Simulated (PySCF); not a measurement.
# Geometry relaxation, with input and output: HfH3S3 (charge −1)

System: HfH3S3, charge −1.
Method: PBE0-D3(BJ)/def2-SVP geometry optimisation, gas phase (PySCF 2.14.0).

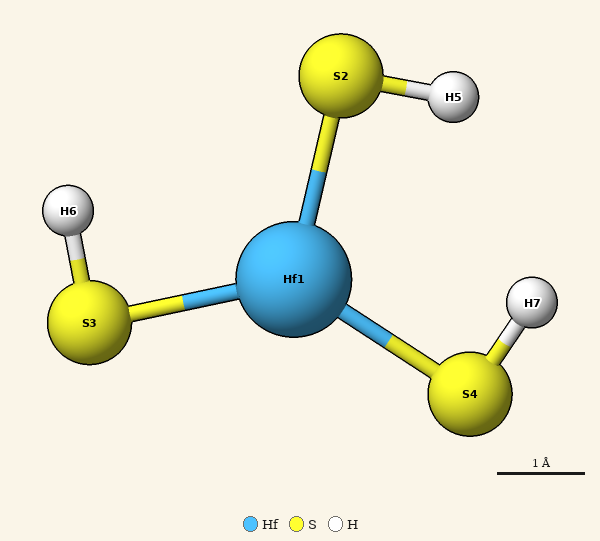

Fig. 1: The input geometry (ball-and-stick view, seen on its broad side; atoms are numbered from 1 in the order of the input). Sticks mark near contacts. Bond lengths as drawn: Hf–S 2.42 to 2.43 Å and H–S 1.32 to 1.33 Å.

**Input file**
```
{"job": {"xc": "PBE0", "basis": "def2-SVP", "d3": "d3bj", "grid": 1, "kind": "geom"}, "charge": -1, "multiplicity": 1}
Hf     0.381118    -0.129986     0.382735
S     -1.463774     1.070607    -0.654907
S      1.064230     0.692165     2.548812
S      1.112750    -1.937423    -1.062098
H     -1.541055     0.181779    -1.632765
H      0.128489     1.624514     2.447188
H      0.318242    -1.501655    -2.028966
```

The first line tells a small driver script what to run in PySCF; the rest is the geometry in Å.

Run on 1 CPU thread, shared host.

Run as:
```bash
OMP_NUM_THREADS=1 python <driver script> task.json out
```

**What the program printed**
```
step   0  E = -1243.72087829  max force = 0.019278
step   1  E = -1243.72448840  max force = 0.007599
step   2  E = -1243.72597442  max force = 0.001628
step   3  E = -1243.72779504  max force = 0.007061
step   4  E = -1243.73042701  max force = 0.002830
step   5  E = -1243.73589913  max force = 0.010324
step   6  E = -1243.73888942  max force = 0.011763
step   7  E = -1243.74305602  max force = 0.008543
step   8  E = -1243.74215323  max force = 0.026487
step   9  E = -1243.74774220  max force = 0.006137
step  10  E = -1243.74853071  max force = 0.007225
step  11  E = -1243.74906826  max force = 0.003827
step  12  E = -1243.74954310  max force = 0.001783
step  13  E = -1243.74981500  max force = 0.003037
step  14  E = -1243.75021902  max force = 0.006852
step  15  E = -1243.75057780  max force = 0.005015
step  16  E = -1243.75127969  max force = 0.002499
step  17  E = -1243.75153527  max force = 0.002754
step  18  E = -1243.75163117  max force = 0.001838
step  19  E = -1243.75169820  max force = 0.000525
step  20  E = -1243.75172416  max force = 0.000504
step  21  E = -1243.75173534  max force = 0.000405
step  22  E = -1243.75174243  max force = 0.000552
step  23  E = -1243.75174665  max force = 0.000446
step  24  E = -1243.75174751  max force = 0.000304
optimisation converged
```

**Trajectory as extended XYZ (Å, eV, eV/Å), 25 frames, from step=0 to step=24**
```
7
Properties=species:S:1:pos:R:3:forces:R:3 step=0 energy=-33843.36892
Hf    0.3811   -0.1300    0.3827   -0.0174   0.0229  -0.0368
S    -1.4638    1.0706   -0.6549   -0.4701   0.9645   0.3859
S     1.0642    0.6922    2.5488    0.9913  -0.5715   0.7340
S     1.1127   -1.9374   -1.0621    0.8430  -0.8763   0.3740
H    -1.5411    0.1818   -1.6328   -0.0441  -0.6464  -0.6270
H     0.1285    1.6245    2.4472   -0.7329   0.7067  -0.1260
H     0.3182   -1.5017   -2.0290   -0.5697   0.4000  -0.7040
7
Properties=species:S:1:pos:R:3:forces:R:3 step=1 energy=-33843.46716
Hf    0.3392   -0.0994    0.3595   -0.0063  -0.0083  -0.0052
S    -1.6248    1.1161   -0.6544    0.2865  -0.3362  -0.0536
S     1.1379    0.5973    2.6233   -0.3908   0.1271  -0.3804
S     1.2288   -1.9249   -1.1167   -0.3477   0.3663  -0.0117
H    -1.6977    0.1513   -1.6196   -0.0094   0.1250   0.2065
H     0.1680    1.5671    2.5269    0.2391  -0.2000   0.0461
H     0.4462   -1.4077   -2.1192    0.2285  -0.0737   0.1983
7
Properties=species:S:1:pos:R:3:forces:R:3 step=2 energy=-33843.50759
Hf    0.3276   -0.1043    0.3562   -0.0006  -0.0107  -0.0112
S    -1.5836    1.1117   -0.6684    0.0322  -0.0045  -0.0263
S     1.0983    0.5795    2.5961   -0.0545   0.0195  -0.0118
S     1.1848   -1.9228   -1.0890   -0.0604  -0.0129   0.0006
H    -1.7088    0.1018   -1.5675   -0.0356  -0.0518   0.0529
H     0.1743    1.5757    2.4884    0.0352   0.0028   0.0086
H     0.5050   -1.3419   -2.1162    0.0837   0.0576  -0.0127
7
Properties=species:S:1:pos:R:3:forces:R:3 step=3 energy=-33843.55714
Hf    0.2979   -0.1177    0.3447    0.0167  -0.0182  -0.0376
S    -1.5342    1.1259   -0.7221   -0.1443   0.2830  -0.0609
S     1.0260    0.5472    2.5801    0.1881  -0.0954   0.2955
S     1.0984   -1.9613   -1.0579    0.0699  -0.3631   0.0491
H    -1.8045    0.0192   -1.4506   -0.0952  -0.2198  -0.0131
H     0.2079    1.6157    2.4333   -0.0943   0.1833  -0.0429
H     0.7062   -1.2294   -2.1280    0.0591   0.2302  -0.1901
7
Properties=species:S:1:pos:R:3:forces:R:3 step=4 energy=-33843.62875
Hf    0.2753   -0.1264    0.3306   -0.0166  -0.0260  -0.0855
S    -1.5452    1.1534   -0.7742    0.0611  -0.0432  -0.0303
S     0.9992    0.5281    2.6025   -0.0524  -0.0020  -0.0320
S     1.0481   -2.0172   -1.0661   -0.1291   0.0093   0.0563
H    -1.9239   -0.0068   -1.3751   -0.0622  -0.0638   0.1041
H     0.2542    1.6536    2.4188    0.0537   0.0066  -0.0186
H     0.8901   -1.1850   -2.1368    0.1455   0.1191   0.0061
7
Properties=species:S:1:pos:R:3:forces:R:3 step=5 energy=-33843.77766
Hf    0.1970   -0.1394    0.2386   -0.1562  -0.1171  -0.3841
S    -1.5817    1.2007   -0.9315    0.2641  -0.4482   0.1815
S     0.8918    0.4510    2.5838   -0.2856   0.2337  -0.4229
S     0.8905   -2.0928   -1.1462   -0.0950   0.5309   0.1975
H    -2.2421    0.0046   -1.0960    0.1158   0.1664   0.1461
H     0.3875    1.7031    2.3201    0.1947  -0.3149   0.0449
H     1.4548   -1.1275   -1.9691   -0.0379  -0.0508   0.2369
7
Properties=species:S:1:pos:R:3:forces:R:3 step=6 energy=-33843.85903
Hf    0.1231   -0.1516    0.0737   -0.2773  -0.0766  -0.3618
S    -1.6315    1.2085   -1.0917    0.2652  -0.3720   0.3616
S     0.7379    0.3648    2.4890   -0.2539   0.2883  -0.6049
S     0.8325   -2.0714   -1.2998    0.2206   0.4680   0.3781
H    -2.4369    0.1237   -0.7756    0.2811   0.1683   0.0383
H     0.4993    1.6837    2.1675    0.1244  -0.4226   0.0799
H     1.8733   -1.1580   -1.5633   -0.3600  -0.0534   0.1088
7
Properties=species:S:1:pos:R:3:forces:R:3 step=7 energy=-33843.97241
Hf    0.0812   -0.1935   -0.0264   -0.2089   0.0228  -0.0864
S    -1.6325    1.1811   -1.1446    0.1707  -0.0171   0.1765
S     0.6108    0.3317    2.3948   -0.1330   0.1008  -0.4393
S     0.8899   -2.0633   -1.3355    0.1630   0.0543   0.2834
H    -2.4092    0.1881   -0.5626    0.1943  -0.0187   0.0437
H     0.5386    1.6477    2.0188    0.0436  -0.2409   0.0394
H     1.9189   -1.0921   -1.3450   -0.2297   0.0987  -0.0173
7
Properties=species:S:1:pos:R:3:forces:R:3 step=8 energy=-33843.94784
Hf   -0.0039   -0.3123   -0.1585   -0.0567   0.0290   0.6619
S    -1.6118    1.0836   -1.1664   -0.3505   0.9108  -0.6559
S     0.3471    0.3147    2.1876    0.0399  -0.3385   0.6174
S     1.0863   -2.0661   -1.2362   -0.1204  -1.3620  -0.1944
H    -2.1064    0.2163   -0.1944   -0.4806  -0.3648   0.1818
H     0.6055    1.5382    1.6840    0.0829   0.3631  -0.2096
H     1.6808   -0.7747   -1.1164    0.8855   0.7624  -0.4011
7
Properties=species:S:1:pos:R:3:forces:R:3 step=9 energy=-33844.09993
Hf    0.0050   -0.2748   -0.0671    0.0900   0.1287  -0.1203
S    -1.6267    1.1239   -1.1601   -0.0276   0.3089  -0.1582
S     0.4318    0.3345    2.2877   -0.0021  -0.2297   0.2859
S     1.0373   -2.0924   -1.2077    0.0995  -0.3156   0.0111
H    -2.2919    0.2204   -0.3315   -0.0639  -0.2171   0.0745
H     0.6284    1.5804    1.7910    0.0448   0.1885  -0.1395
H     1.8137   -0.8923   -1.3126   -0.1407   0.1363   0.0465
7
Properties=species:S:1:pos:R:3:forces:R:3 step=10 energy=-33844.12138
Hf    0.0246   -0.2484   -0.0352   -0.0732   0.0456  -0.0696
S    -1.6103    1.1375   -1.1440   -0.0295   0.2510  -0.1782
S     0.4454    0.3357    2.3241    0.0065  -0.1388   0.2361
S     1.0504   -2.0851   -1.1408   -0.0531  -0.3715  -0.0202
H    -2.2744    0.1158   -0.4590   -0.0182  -0.1824   0.1131
H     0.6565    1.5795    1.8176    0.0470   0.1328  -0.1000
H     1.7056   -0.8353   -1.3630    0.1205   0.2634   0.0189
7
Properties=species:S:1:pos:R:3:forces:R:3 step=11 energy=-33844.13601
Hf    0.0030   -0.2198   -0.0497   -0.1359  -0.0508   0.0157
S    -1.6539    1.1401   -1.1871    0.0289   0.0172   0.0006
S     0.4297    0.3202    2.3356   -0.0224   0.0263  -0.0514
S     1.0494   -2.0652   -1.1350   -0.1208  -0.1023   0.0825
H    -2.2748    0.0673   -0.5154    0.0688  -0.0293   0.0231
H     0.7307    1.5490    1.8115    0.0208  -0.0580  -0.0138
H     1.7136   -0.7918   -1.2603    0.1607   0.1968  -0.0567
7
Properties=species:S:1:pos:R:3:forces:R:3 step=12 energy=-33844.14893
Hf   -0.0493   -0.2079   -0.0489   -0.0279   0.0600   0.0549
S    -1.6896    1.1377   -1.2179    0.0860  -0.0521   0.0281
S     0.3820    0.3221    2.3353   -0.0347   0.0520  -0.0606
S     1.0642   -2.0325   -1.0864   -0.0512   0.0372  -0.0005
H    -2.2385    0.0094   -0.5527   -0.0381  -0.0168   0.0082
H     0.8313    1.4857    1.7596    0.0068  -0.0917  -0.0092
H     1.6976   -0.7148   -1.1894    0.0591   0.0115  -0.0209
7
Properties=species:S:1:pos:R:3:forces:R:3 step=13 energy=-33844.15633
Hf   -0.0833   -0.1872   -0.0474    0.0824   0.0634   0.1021
S    -1.7078    1.1372   -1.2450    0.0265  -0.0831   0.0322
S     0.3280    0.3347    2.3358   -0.0691  -0.0088  -0.0074
S     1.0652   -2.0067   -1.0538    0.0293   0.1562  -0.0387
H    -2.2361   -0.0101   -0.5743   -0.0407   0.0439  -0.0359
H     0.9252    1.4066    1.7156    0.0283  -0.0397  -0.0525
H     1.7066   -0.6748   -1.1313   -0.0566  -0.1318   0.0002
7
Properties=species:S:1:pos:R:3:forces:R:3 step=14 energy=-33844.16732
Hf   -0.1520   -0.1128   -0.0295    0.2204   0.0105   0.1467
S    -1.7339    1.1444   -1.3269   -0.1090  -0.1630   0.0570
S     0.2082    0.4193    2.3369   -0.1610  -0.1022   0.1345
S     1.0534   -1.9419   -0.9485    0.1799   0.3167  -0.0912
H    -2.2443   -0.0279   -0.6408    0.0021   0.2153  -0.1378
H     1.1569    1.1062    1.6038    0.1100   0.0751  -0.1374
H     1.7095   -0.5876   -0.9953   -0.2424  -0.3523   0.0283
7
Properties=species:S:1:pos:R:3:forces:R:3 step=15 energy=-33844.17709
Hf   -0.1256   -0.1397   -0.0238    0.1319   0.0371   0.1261
S    -1.7141    1.1481   -1.2946   -0.1042  -0.1352   0.0449
S     0.2319    0.3851    2.3459   -0.1334  -0.0951   0.1169
S     1.0578   -1.9597   -0.9939    0.1343   0.2353  -0.0617
H    -2.2679    0.0009   -0.6245    0.0660   0.1736  -0.1066
H     1.0967    1.1918    1.6312    0.0880   0.0422  -0.1369
H     1.7189   -0.6267   -1.0407   -0.1827  -0.2579   0.0174
7
Properties=species:S:1:pos:R:3:forces:R:3 step=16 energy=-33844.19619
Hf   -0.1172   -0.1357    0.0116    0.0301   0.0376   0.0758
S    -1.6872    1.1689   -1.2825   -0.0653  -0.0498   0.0099
S     0.2206    0.3847    2.3701   -0.1079  -0.1006   0.1065
S     1.0485   -1.9498   -1.0080    0.0674   0.1038  -0.0161
H    -2.2963    0.0551   -0.6428    0.0719   0.0887  -0.0514
H     1.1148    1.1234    1.5986    0.0849   0.0463  -0.1285
H     1.7145   -0.6469   -1.0474   -0.0812  -0.1259   0.0037
7
Properties=species:S:1:pos:R:3:forces:R:3 step=17 energy=-33844.20314
Hf   -0.1219   -0.1101    0.0658   -0.0927  -0.0228   0.0069
S    -1.6554    1.2107   -1.2766    0.0383   0.1146  -0.0466
S     0.2108    0.3870    2.4043   -0.1013  -0.1335   0.0772
S     1.0210   -1.9245   -1.0036   -0.0249  -0.0868   0.0185
H    -2.3133    0.1258   -0.6839   -0.0148  -0.0599   0.0324
H     1.1550    0.9732    1.5261    0.1416   0.1413  -0.0833
H     1.7014   -0.6623   -1.0325    0.0537   0.0472  -0.0052
7
Properties=species:S:1:pos:R:3:forces:R:3 step=18 energy=-33844.20575
Hf   -0.1201   -0.1228    0.0594   -0.0320   0.0451   0.0064
S    -1.6573    1.2148   -1.2613    0.0660   0.0945  -0.0372
S     0.2290    0.3517    2.4040   -0.0231  -0.0274   0.0146
S     1.0186   -1.9322   -1.0224   -0.0222  -0.0672   0.0227
H    -2.2995    0.1117   -0.6831   -0.0492  -0.0791   0.0435
H     1.1268    1.0467    1.5516    0.0072  -0.0105  -0.0359
H     1.7001   -0.6703   -1.0485    0.0534   0.0446  -0.0141
7
Properties=species:S:1:pos:R:3:forces:R:3 step=19 energy=-33844.20757
Hf   -0.1268   -0.1153    0.0565   -0.0147   0.0159  -0.0111
S    -1.6552    1.2262   -1.2669    0.0069   0.0212  -0.0058
S     0.2200    0.3525    2.3989   -0.0087  -0.0223   0.0270
S     1.0157   -1.9319   -1.0113    0.0143   0.0047   0.0122
H    -2.3033    0.1196   -0.6855    0.0129   0.0055   0.0031
H     1.1378    1.0199    1.5406   -0.0033  -0.0018  -0.0232
H     1.7095   -0.6712   -1.0327   -0.0074  -0.0232  -0.0023
7
Properties=species:S:1:pos:R:3:forces:R:3 step=20 energy=-33844.20828
Hf   -0.1309   -0.1089    0.0616   -0.0227  -0.0155  -0.0222
S    -1.6414    1.2540   -1.2611   -0.0059   0.0066  -0.0014
S     0.2161    0.3367    2.4010   -0.0103  -0.0177   0.0185
S     1.0048   -1.9333   -1.0091    0.0168   0.0152   0.0082
H    -2.3023    0.1496   -0.6882    0.0214   0.0196  -0.0048
H     1.1352    0.9886    1.5195    0.0156   0.0176  -0.0005
H     1.7162   -0.6870   -1.0240   -0.0149  -0.0259   0.0022
7
Properties=species:S:1:pos:R:3:forces:R:3 step=21 energy=-33844.20858
Hf   -0.1350   -0.1080    0.0597   -0.0102  -0.0082  -0.0182
S    -1.6297    1.2748   -1.2603   -0.0036  -0.0054   0.0032
S     0.2093    0.3223    2.3999    0.0078   0.0041  -0.0053
S     0.9989   -1.9381   -1.0088    0.0112   0.0115   0.0034
H    -2.2990    0.1739   -0.6892    0.0153   0.0182  -0.0073
H     1.1310    0.9771    1.5153   -0.0058  -0.0024   0.0208
H     1.7221   -0.7023   -1.0170   -0.0147  -0.0178   0.0034
7
Properties=species:S:1:pos:R:3:forces:R:3 step=22 energy=-33844.20878
Hf   -0.1375   -0.1077    0.0547    0.0038  -0.0029  -0.0060
S    -1.6184    1.2899   -1.2642    0.0029  -0.0047   0.0013
S     0.1990    0.3131    2.3979    0.0201   0.0179  -0.0222
S     0.9951   -1.9444   -1.0077   -0.0025   0.0049   0.0011
H    -2.2944    0.1940   -0.6913    0.0045   0.0071  -0.0050
H     1.1277    0.9709    1.5211   -0.0238  -0.0193   0.0284
H     1.7261   -0.7160   -1.0110   -0.0050  -0.0030   0.0025
7
Properties=species:S:1:pos:R:3:forces:R:3 step=23 energy=-33844.20889
Hf   -0.1385   -0.1069    0.0499    0.0073  -0.0012   0.0019
S    -1.6085    1.2997   -1.2707    0.0061  -0.0034   0.0002
S     0.1886    0.3089    2.3967    0.0179   0.0164  -0.0206
S     0.9919   -1.9492   -1.0057   -0.0124  -0.0030  -0.0010
H    -2.2898    0.2073   -0.6966   -0.0006   0.0006  -0.0034
H     1.1259    0.9650    1.5310   -0.0229  -0.0187   0.0218
H     1.7281   -0.7252   -1.0050    0.0046   0.0094   0.0012
7
Properties=species:S:1:pos:R:3:forces:R:3 step=24 energy=-33844.20892
Hf   -0.1388   -0.1056    0.0459    0.0061  -0.0025   0.0075
S    -1.5983    1.3067   -1.2788    0.0049  -0.0010  -0.0014
S     0.1781    0.3069    2.3968    0.0048   0.0058  -0.0074
S     0.9878   -1.9526   -1.0039   -0.0150  -0.0081  -0.0027
H    -2.2842    0.2156   -0.7068   -0.0018  -0.0022  -0.0018
H     1.1246    0.9595    1.5451   -0.0093  -0.0077   0.0060
H     1.7284   -0.7308   -0.9987    0.0102   0.0156  -0.0002
```

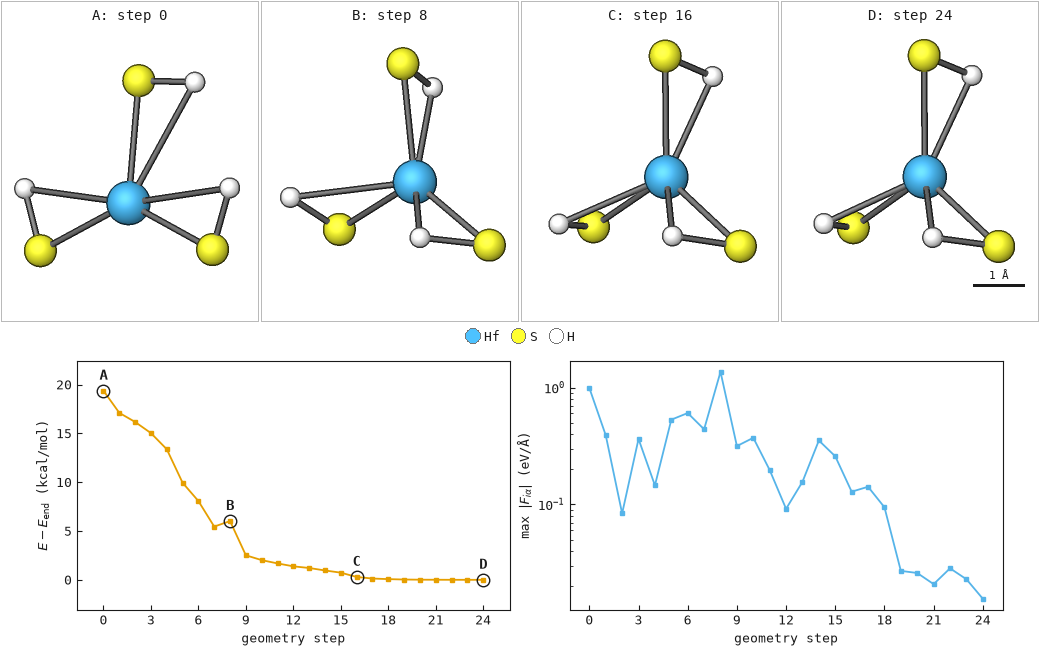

Fig. 2: Frames of the relaxation (ball-and-stick view, seen at a tilt) above the curves, on which the letters mark them (steps are counted from 0).

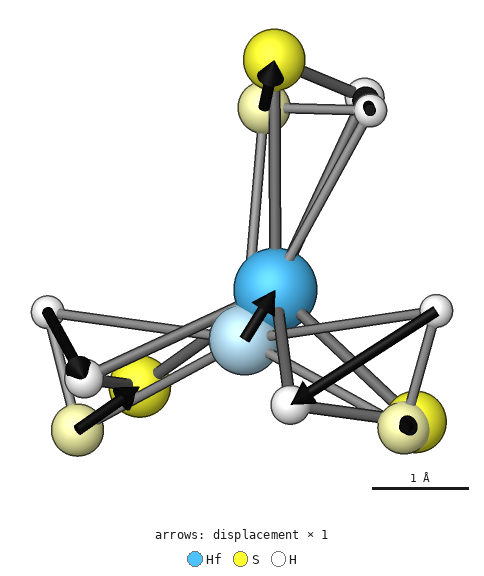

Fig. 3: Start (faint) and end (solid) with the displacements as black arrows, at true length (ball-and-stick view, seen at a tilt). The two geometries are laid on each other by the best rigid fit. Over 24 geometry steps the energy falls by 19.4 kcal/mol. Largest force component: 0.99 eV/Å at the start, 0.016 eV/Å at the end. H7 moves most after the best rigid fit: 1.81 Å. By element the largest moves are H 1.81 Å, S 0.85 Å, Hf 0.61 Å. Among the contacts that change: Hf1–H7 2.775 → 2.229 Å, Hf1–H5 2.803 → 2.296 Å, Hf1–H6 2.721 → 2.231 Å, S3–H6 1.325 → 1.431 Å. Among the angles that change: H6–Hf1–H7 167.4° → 88.5°, H5–Hf1–H7 54.2° → 131.9°, S4–Hf1–H6 163.7° → 113.2°. (Atoms are counted from 1 in the order of the input.)

**Summary**

```json
{"quantity": "outcome", "value": "converged"}
{"quantity": "total energy", "value": "−1243.751748 hartree"}
{"quantity": "point group", "value": "Cs"}
{"quantity": "wall time", "value": "2.5 min"}
{"quantity": "peak memory", "value": "0.43 GiB"}
```

Hardware used: one thread of Intel Xeon 6975P-C. The machine was shared with other jobs.
